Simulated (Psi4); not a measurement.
## Single-point calculation of SiHSClF

System: SiHSClF, multiplicity 2, SMILES F[Si](S)Cl.
Method: SCS-MP2/aug-cc-pVDZ, UHF (Psi4 1.11).

The geometry was optimised with SVWN-RPA/cc-pVTZ.

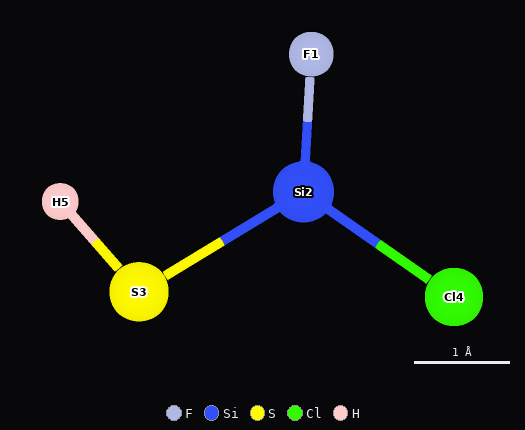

**Figure 1.** The structure as given in the input (ball-and-stick view, seen on its broad side; atoms are numbered from 1 in the order of the input).

## Input (clfhssi.py)
```python
import psi4

psi4.set_memory(1600000000)
psi4.set_num_threads(1)
psi4.core.set_output_file('psi4.out', False)

geom = psi4.geometry("""
0 2
F      1.433913     0.770177    -0.844388
Si     0.238480    -0.303366    -0.850331
S     -1.497812     0.486861     0.088710
Cl     0.810499    -1.881595     0.325371
H     -1.593044     1.494677    -0.817652
units angstrom
""")

options = {'basis': 'aug-cc-pVDZ', 'reference': 'uhf', 'freeze_core': 'true'}
psi4.set_options(options)

e_tot, wfn = psi4.energy("scs-mp2", return_wfn=True)
print(f'scs-mp2 energy: {e_tot:.10f} Eh')
```

Launched with:
```bash
python clfhssi.py
```

## What the program printed
```
=> Loading Basis Set <=

    Name: AUG-CC-PVDZ
    Role: ORBITAL
    Keyword: BASIS

         ---------------------------------------------------------
                                   SCF
                              UHF Reference
                        1 Threads,   1525 MiB Core
         ---------------------------------------------------------

  ==> Geometry <==

    Molecular point group: c1
    Full point group: C1

    Geometry (in Angstrom), charge = 0, multiplicity = 2:

       Center              X                  Y                   Z               Mass
    ------------   -----------------  -----------------  -----------------  -----------------
         F            1.322860960160     1.140682524941    -0.614308898687    18.998403162730
         SI           0.127427960160     0.067139524941    -0.620251898687    27.976926534650
         S           -1.608864039840     0.857366524941     0.318789101313    31.972071174400
         CL           0.699446960160    -1.511089475059     0.555450101313    34.968852682000
         H           -1.704096039840     1.865182524941    -0.587572898687     1.007825032230

  Running in c1 symmetry.

  Rotational constants: A =      0.15302  B =      0.08452  C =      0.05785 [cm^-1]
  Rotational constants: A =   4587.31930  B =   2533.74454  C =   1734.32382 [MHz]
  Nuclear repulsion =  266.823300076684745

  Charge       = 0
  Multiplicity = 2
  Electrons    = 57
  Nalpha       = 29
  Nbeta        = 28

  ==> Algorithm <==

  SCF Algorithm Type is PK.
  DIIS enabled.
  MOM disabled.
  Fractional occupation disabled.
  Guess Type is SAD.
  Energy threshold   = 1.00e-08
  Density threshold  = 1.00e-08
  Integral threshold = 1.00e-12

  ==> Primary Basis <==

  Basis Set: AUG-CC-PVDZ
    Blend: AUG-CC-PVDZ
    Number of shells: 47
    Number of basis functions: 113
    Number of Cartesian functions: 121
    Spherical Harmonics?: true
    Max angular momentum: 2

  ==> Integral Setup <==

  Using in-core PK algorithm.
   Calculation information:
      Number of atoms:                   5
      Number of AO shells:              47
      Number of primitives:            191
      Number of atomic orbitals:       121
      Number of basis functions:       113

      Integral cutoff                 1.00e-12
      Number of threads:                 1

  Performing in-core PK
  Using 41492922 doubles for integral storage.
  We computed 628129 shell quartets total.
  Whereas there are 636756 unique shell quartets.

  ==> DiskJK: Disk-Based J/K Matrices <==

    J tasked:                  Yes
    K tasked:                  Yes
    wK tasked:                  No
    Memory [MiB]:             1144
    Schwarz Cutoff:          1E-12

  Minimum eigenvalue in the overlap matrix is 7.7228194158E-04.
  Reciprocal condition number of the overlap matrix is 1.1289347543E-04.
    Using symmetric orthogonalization.

  ==> Pre-Iterations <==

  SCF Guess: Superposition of Atomic Densities via on-the-fly atomic UHF (no occupation information).

   -------------------------
    Irrep   Nso     Nmo
   -------------------------
     A        113     113
   -------------------------
    Total     113     113
   -------------------------

  ==> Iterations <==

                        Total Energy        Delta E     RMS |[F,P]|

   @UHF iter SAD: -1245.57727969812481   -1.24558e+03   0.00000e+00
   @UHF iter   1: -1246.03710304307492   -4.59823e-01   3.26908e-03 ADIIS/DIIS
   @UHF iter   2: -1246.09316119299524   -5.60581e-02   1.97833e-03 ADIIS/DIIS
   @UHF iter   3: -1246.11160874206871   -1.84475e-02   3.27352e-04 ADIIS/DIIS
   @UHF iter   4: -1246.11340069508105   -1.79195e-03   1.16015e-04 ADIIS/DIIS
   @UHF iter   5: -1246.11365196092675   -2.51266e-04   3.47707e-05 DIIS
   @UHF iter   6: -1246.11368384715024   -3.18862e-05   1.11789e-05 DIIS
   @UHF iter   7: -1246.11368732675533   -3.47961e-06   5.36094e-06 DIIS
   @UHF iter   8: -1246.11368839304077   -1.06629e-06   2.28497e-06 DIIS
   @UHF iter   9: -1246.11368859863205   -2.05591e-07   8.80161e-07 DIIS
   @UHF iter  10: -1246.11368862824065   -2.96086e-08   3.59285e-07 DIIS
   @UHF iter  11: -1246.11368863355619   -5.31554e-09   1.36520e-07 DIIS
   @UHF iter  12: -1246.11368863429857   -7.42375e-10   5.58316e-08 DIIS
   @UHF iter  13: -1246.11368863442863   -1.30058e-10   2.26875e-08 DIIS
   @UHF iter  14: -1246.11368863444955   -2.09184e-11   9.25360e-09 DIIS
  Energy and wave function converged.

  ==> Post-Iterations <==

   @Spin Contamination Metric:   6.859974922E-03
   @S^2 Expected:                7.500000000E-01
   @S^2 Observed:                7.568599749E-01
   @S   Expected:                5.000000000E-01
   @S   Observed:                5.000000000E-01

    Orbital Energies [Eh]
    ---------------------

    Alpha Occupied:

       1A   -104.848457     2A    -91.987033     3A    -68.918357
       4A    -26.324101     5A    -10.576934     6A     -8.990720
       7A     -8.045276     8A     -8.041576     9A     -8.041110
      10A     -6.673977    11A     -6.671468    12A     -6.668998
      13A     -6.254368    14A     -4.363353    15A     -4.357804
      16A     -4.356797    17A     -1.618905    18A     -1.126329
      19A     -1.005641    20A     -0.783162    21A     -0.693114
      22A     -0.687293    23A     -0.644611    24A     -0.568060
      25A     -0.518538    26A     -0.503779    27A     -0.486696
      28A     -0.422624    29A     -0.366182

    Alpha Virtual:

      30A      0.036738    31A      0.053103    32A      0.056760
      33A      0.062338    34A      0.093080    35A      0.106704
      36A      0.129464    37A      0.135879    38A      0.137504
      39A      0.143742    40A      0.153586    41A      0.160143
      42A      0.168945    43A      0.183440    44A      0.208542
      45A      0.234252    46A      0.239872    47A      0.266047
      48A      0.279525    49A      0.292703    50A      0.303860
      51A      0.319247    52A      0.341353    53A      0.348148
      54A      0.375512    55A      0.401715    56A      0.417427
      57A      0.440548    58A      0.446681    59A      0.468246
      60A      0.474935    61A      0.510566    62A      0.521853
      63A      0.540951    64A      0.545710    65A      0.559258
      66A      0.593461    67A      0.600551    68A      0.631115
      69A      0.635984    70A      0.718288    71A      0.734548
      72A      0.772788    73A      0.784878    74A      0.812782
      75A      0.858026    76A      0.888521    77A      0.917958
      78A      0.956671    79A      0.975079    80A      1.005303
      81A      1.046370    82A      1.100969    83A      1.125606
      84A      1.154256    85A      1.209266    86A      1.227875
      87A      1.234668    88A      1.271206    89A      1.338084
      90A      1.422843    91A      1.432887    92A      1.438148
      93A      1.455718    94A      1.493861    95A      1.515482
      96A      1.543261    97A      1.570443    98A      1.606999
      99A      1.642082   100A      1.662628   101A      1.707195
     102A      1.816738   103A      1.864049   104A      1.934313
     105A      2.008926   106A      2.197358   107A      2.345369
     108A      3.036342   109A      4.886530   110A      4.896031
     111A      4.977606   112A      5.010636   113A      5.071772

    Beta Occupied:

       1A   -104.847329     2A    -91.985445     3A    -68.912388
       4A    -26.320492     5A    -10.575692     6A     -8.988952
       7A     -8.042336     8A     -8.040500     9A     -8.039458
      10A     -6.670757    11A     -6.668749    12A     -6.666318
      13A     -6.244279    14A     -4.353990    15A     -4.353421
      16A     -4.344879    17A     -1.608414    18A     -1.116680
      19A     -0.992570    20A     -0.761219    21A     -0.684653
      22A     -0.675106    23A     -0.624329    24A     -0.553333
      25A     -0.496722    26A     -0.492343    27A     -0.477302
      28A     -0.409734

    Beta Virtual:

      29A      0.004883    30A      0.044416    31A      0.056724
      32A      0.061558    33A      0.065919    34A      0.099489
      35A      0.110167    36A      0.132741    37A      0.137312
      38A      0.148158    39A      0.159479    40A      0.168415
      41A      0.169904    42A      0.178112    43A      0.190962
      44A      0.212367    45A      0.242618    46A      0.244455
      47A      0.270511    48A      0.281663    49A      0.302121
      50A      0.318341    51A      0.327622    52A      0.345585
      53A      0.350910    54A      0.388715    55A      0.406459
      56A      0.423194    57A      0.449159    58A      0.455333
      59A      0.479931    60A      0.488732    61A      0.521480
      62A      0.530194    63A      0.544145    64A      0.555104
      65A      0.565874    66A      0.604419    67A      0.608515
      68A      0.638670    69A      0.646854    70A      0.729684
      71A      0.762513    72A      0.786136    73A      0.803237
      74A      0.830718    75A      0.871707    76A      0.900035
      77A      0.922579    78A      0.960669    79A      0.985099
      80A      1.015421    81A      1.051495    82A      1.104095
      83A      1.129184    84A      1.157206    85A      1.217804
      86A      1.234770    87A      1.241364    88A      1.275718
      89A      1.342553    90A      1.426274    91A      1.434458
      92A      1.442745    93A      1.458892    94A      1.497744
      95A      1.520790    96A      1.547486    97A      1.576206
      98A      1.610430    99A      1.644832   100A      1.667203
     101A      1.711936   102A      1.825630   103A      1.864601
     104A      1.936110   105A      2.009890   106A      2.201015
     107A      2.346427   108A      3.044196   109A      4.890627
     110A      4.900860   111A      4.984259   112A      5.013678
     113A      5.077717

    Final Occupation by Irrep:
              A
    DOCC [    28 ]
    SOCC [     1 ]
    NA   [    29 ]
    NB   [    28 ]

  @UHF Final Energy: -1246.11368863444955

   => Energetics <=

    Nuclear Repulsion Energy =            266.8233000766847454
    One-Electron Energy =               -2257.3813240012009373
    Two-Electron Energy =                 744.4443352900665332
    Total Energy =                      -1246.1136886344497725

  UHF NO Occupations:
  HONO-2 :   27  A 1.9995733
  HONO-1 :   28  A 1.9973652
  HONO-0 :   29  A 1.0000000
  LUNO+0 :   30  A 0.0026348
  LUNO+1 :   31  A 0.0004267
  LUNO+2 :   32  A 0.0001536
  LUNO+3 :   33  A 0.0000975

Computation Completed

Properties will be evaluated at   0.000000,   0.000000,   0.000000 [a0]

Properties computed using the SCF density matrix

 Multipole Moments:

 ------------------------------------------------------------------------------------
     Multipole            Electronic (a.u.)      Nuclear  (a.u.)        Total (a.u.)
 ------------------------------------------------------------------------------------

 L = 1.  Multiply by 2.5417464519 to convert [e a0] to [Debye]
 Dipole X            :          3.0753500           -3.5254396           -0.4500895
 Dipole Y            :         -1.8718096            2.0798740            0.2080644
 Dipole Z            :         -0.0355647           -0.4849079           -0.5204726
 Magnitude           :                                                    0.7188624

 ------------------------------------------------------------------------------------

	total time  =         28 seconds =       0.47 minutes
 MINTS: Wrapper to libmints.

   Calculation information:
      Number of threads:                 1
      Number of atoms:                   5
      Number of AO shells:              47
      Number of SO shells:              47
      Number of primitives:            191
      Number of atomic orbitals:       121
      Number of basis functions:       113

      Number of irreps:                  1
      Integral cutoff                 1.00e-12
      Number of functions per irrep: [ 113 ]

 OEINTS: Overlap, kinetic, potential, dipole, and quadrupole integrals
         stored in file 35.

      Computing two-electron integrals...done
      Computed 20249212 non-zero two-electron integrals.
        Stored in file 33.

  Module OCC Options:
  ----------------------------------------------------------------------------
  ACTIVE                        => (empty)
  BASIS_RELATIVISTIC            => (empty)
  BENCH                         => (empty)
  CACHELEVEL                    => (empty)
  CCL_ENERGY                    => (empty)
  CC_MAXITER                    => (empty)
  CC_TYPE                       => (empty)
  CEPA_OS_SCALE                 => (empty)
  CEPA_SOS_SCALE                => (empty)
  CEPA_SS_SCALE                 => (empty)
  CEPA_TYPE                     => (empty)
  CI_TYPE                       => (empty)
  CUBEPROP_BASIS_FUNCTIONS      => (empty)
  CUBEPROP_FILEPATH             => (empty)
  CUBEPROP_ISOCONTOUR_THRESHOLD => (empty)
  CUBEPROP_ORBITALS             => (empty)
  CUBEPROP_TASKS                => (empty)
  CUBIC_BASIS_TOLERANCE         => (empty)
  CUBIC_BLOCK_MAX_POINTS        => (empty)
  CUBIC_GRID_OVERAGE            => (empty)
  CUBIC_GRID_SPACING            => (empty)
  CUTOFF                        => (empty)
  DDX                           => (empty)
  DEBUG                         => (empty)
  DERTYPE                       => (empty)
  DF_BASIS_CC                   => (empty)
  DIE_IF_NOT_CONVERGED          => (empty)
  DIIS_MAX_VECS                 => (empty)
  DIIS_MIN_VECS                 => (empty)
  DKH_ORDER                     => (empty)
  DOCC                          => (empty)
  DO_DIIS                       => (empty)
  DO_LEVEL_SHIFT                => (empty)
  DO_SCS                        => (empty)
  DO_SOS                        => (empty)
  E3_SCALE                      => (empty)
  EA_POLES                      => (empty)
  EKT_EA                        => (empty)
  EKT_IP                        => (empty)
  EP_EA_POLES                   => (empty)
  EP_IP_POLES                   => (empty)
  EP_MAXITER                    => (empty)
  EXTERNAL_POTENTIAL_SYMMETRY   => (empty)
  E_CONVERGENCE                 => 1e-06           !
  FREEZE_CORE                   => TRUE            !
  FREEZE_CORE_POLICY            => (empty)
  FROZEN_DOCC                   => (empty)
  FROZEN_UOCC                   => (empty)
  INTEGRAL_PACKAGE              => (empty)
  IP_POLES                      => (empty)
  LEVEL_SHIFT                   => (empty)
  LITERAL_CFOUR                 => (empty)
  LS_THC_BASIS_TOLERANCE        => (empty)
  LS_THC_DF                     => (empty)
  LS_THC_PRUNING_SCHEME         => (empty)
  LS_THC_RADIAL_POINTS          => (empty)
  LS_THC_SPHERICAL_POINTS       => (empty)
  LS_THC_S_EPSILON              => (empty)
  LS_THC_WEIGHTS_TOLERANCE      => (empty)
  MAT_NUM_COLUMN_PRINT          => (empty)
  MAX_MOGRAD_CONVERGENCE        => (empty)
  MAX_RADIAL_MOMENT             => (empty)
  MBIS_D_CONVERGENCE            => (empty)
  MBIS_MAXITER                  => (empty)
  MBIS_PRUNING_SCHEME           => (empty)
  MBIS_RADIAL_POINTS            => (empty)
  MBIS_SPHERICAL_POINTS         => (empty)
  MOGRAD_DAMPING                => (empty)
  MOLDEN_WITH_VIRTUAL           => (empty)
  MO_MAXITER                    => (empty)
  MO_READ                       => (empty)
  MO_STEP_MAX                   => (empty)
  MO_WRITE                      => (empty)
  MP2_OS_SCALE                  => (empty)
  MP2_SOS_SCALE                 => (empty)
  MP2_SOS_SCALE2                => (empty)
  MP2_SS_SCALE                  => (empty)
  MP2_TYPE                      => (empty)
  MP_TYPE                       => (empty)
  NAT_ORBS                      => (empty)
  NUM_FROZEN_DOCC               => (empty)
  NUM_FROZEN_UOCC               => (empty)
  NUM_GPUS                      => (empty)
  OCC_ORBS_PRINT                => (empty)
  OEPROP                        => (empty)
  OPT_METHOD                    => (empty)
  ORBITAL_OPTIMIZER_PACKAGE     => (empty)
  ORB_OPT                       => FALSE           !
  ORB_RESP_SOLVER               => (empty)
  ORTH_TYPE                     => (empty)
  OS_SCALE                      => (empty)
  PARENT_SYMMETRY               => (empty)
  PCG_BETA_TYPE                 => (empty)
  PCG_CONVERGENCE               => (empty)
  PCG_MAXITER                   => (empty)
  PCM                           => (empty)
  PE                            => (empty)
  PRINT                         => (empty)
  PRINT_NOONS                   => (empty)
  PROPERTIES                    => (empty)
  PROPERTIES_ORIGIN             => (empty)
  PUREAM                        => (empty)
  QC_MODULE                     => (empty)
  RAS1                          => (empty)
  RAS2                          => (empty)
  RAS3                          => (empty)
  RAS4                          => (empty)
  RELATIVISTIC                  => (empty)
  RELAXED                       => (empty)
  REMP_A                        => (empty)
  RESTRICTED_DOCC               => (empty)
  RESTRICTED_UOCC               => (empty)
  RMS_MOGRAD_CONVERGENCE        => (empty)
  R_CONVERGENCE                 => (empty)
  SCF_TYPE                      => (empty)
  SCREENING                     => (empty)
  SCS_TYPE                      => (empty)
  SOCC                          => (empty)
  SOS_TYPE                      => (empty)
  SPIN_SCALE_TYPE               => SCS             !
  SS_SCALE                      => (empty)
  SYMMETRIZE                    => (empty)
  TPDM_ABCD_TYPE                => (empty)
  WFN                           => (empty)
  WFN_TYPE                      => OMP2            !
  WRITER_FILE_LABEL             => (empty)
  ZORA_BASIS_TOLERANCE          => (empty)
  ZORA_NR_DEBUG                 => (empty)
  ZORA_PRUNING_SCHEME           => (empty)
  ZORA_RADIAL_POINTS            => (empty)
  ZORA_SPHERICAL_POINTS         => (empty)

 ==============================================================================
 ==============================================================================
 ==============================================================================

                             MP2

 ==============================================================================
 ==============================================================================
 ==============================================================================

	MO spaces per irreps...

	IRREP   FC   AOCC  BOCC  AVIR    BVIR  FV
	==========================================
	   A    16    13    12    84     85     0
	==========================================

	Computing MP2 energy using SCF MOs (Canonical MP2)...
	==============================================================================
	Nuclear Repulsion Energy (a.u.)    :   266.82330007668475
	SCF Energy (a.u.)                  : -1246.11368863444955
	REF Energy (a.u.)                  : -1246.11368863444955
	Alpha-Alpha Contribution (a.u.)    :    -0.07898924764944
	Alpha-Beta Contribution (a.u.)     :    -0.41545499393997
	Beta-Beta Contribution (a.u.)      :    -0.07516240320419
	Scaled_SS Correlation Energy (a.u.):    -0.05138388361788
	Scaled_OS Correlation Energy (a.u.):    -0.49854599272796
	SCS-MP2 Total Energy (a.u.)        : -1246.66361851079546
	SOS-MP2 Total Energy (a.u.)        : -1246.61223462717749
	SCSN-MP2 Total Energy (a.u.)       : -1246.38499553995189
	SCS-MP2-VDW Total Energy (a.u.)    : -1246.72254685211965
	SOS-PI-MP2 Total Energy (a.u.)     : -1246.69532562596555
	MP2 Correlation Energy (a.u.)      :    -0.56960664479360
	MP2 Total Energy (a.u.)            : -1246.68329527924311
	==============================================================================

	total time  =          6 seconds =       0.10 minutes
```

## Standard output
```
scs-mp2 energy: -1246.6636185108 Eh
```

## Key numbers

| quantity | value |
| --- | --- |
| outcome | converged |
| total energy | −1246.663619 hartree |
| SCF energy | −1246.113689 hartree |
| MP2 energy | −1246.683295 hartree |
| correlation energy | −0.549930 hartree |
| basis functions | 113 |
| ⟨S²⟩ | 0.757 |
| hardware | 1 thread of Intel Xeon @ 2.50GHz (Skylake/Cascade Lake), 64 GiB of memory available, shared host |
| wall time | 60 s |
| peak memory | 0.85 GiB |
